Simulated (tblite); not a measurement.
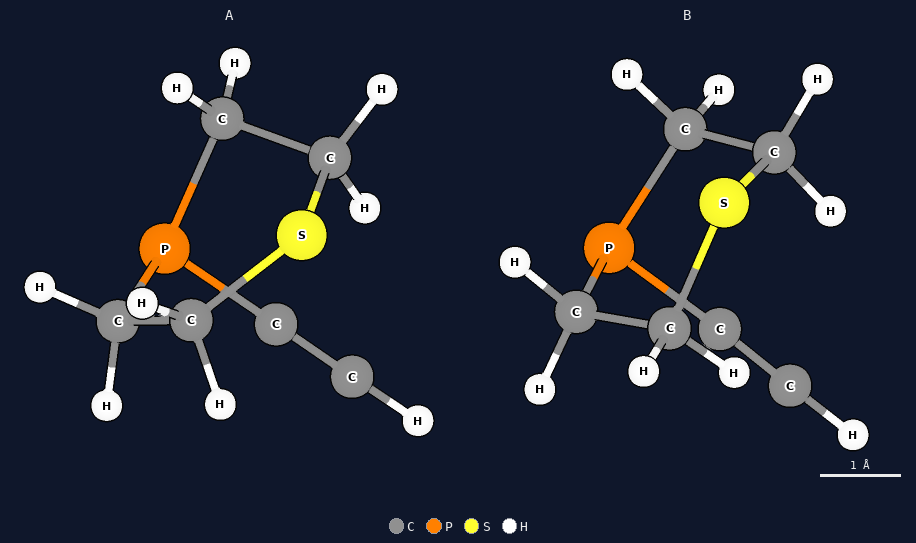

Two geometries of C6H9PS, drawn at one scale. One is the start of a relaxation, the other its converged end. Style: ball-and-stick. Shown from a free direction.

The calculation used tblite, GFN2-xTB geometry optimisation, gas phase. 

Q: Which of the two is the end point?

A: Structure B is the relaxed one. An H atom moves most after the best rigid fit: 1.16 Å. By element the largest moves are H 1.16 Å, S 0.73 Å, C 0.34 Å, P 0.22 Å. Some distances before and after: P–S 3.158 → 3.552 Å, C–S 1.741 → 1.820 Å, C–S 1.775 → 1.820 Å, C–C 1.484 → 1.518 Å. Among the angles between lasting bonds that change: C–S–C 119.5° → 97.8°, P–C–C 100.6° → 116.0°, S–C–H 117.5° → 105.3°. Groups turn about C–S by about 60°, C–C by about 55°, C–S by about 25°. After 85 geometry steps the energy has fallen by 156.9 kJ/mol.

Time and hardware: the GFN2-xTB geometry optimisation behind this (17 atoms in its input) took 1.2 s (wall time) on one thread of Arm Neoverse N1, with a peak memory of 0.18 GiB. The host was shared with other jobs.
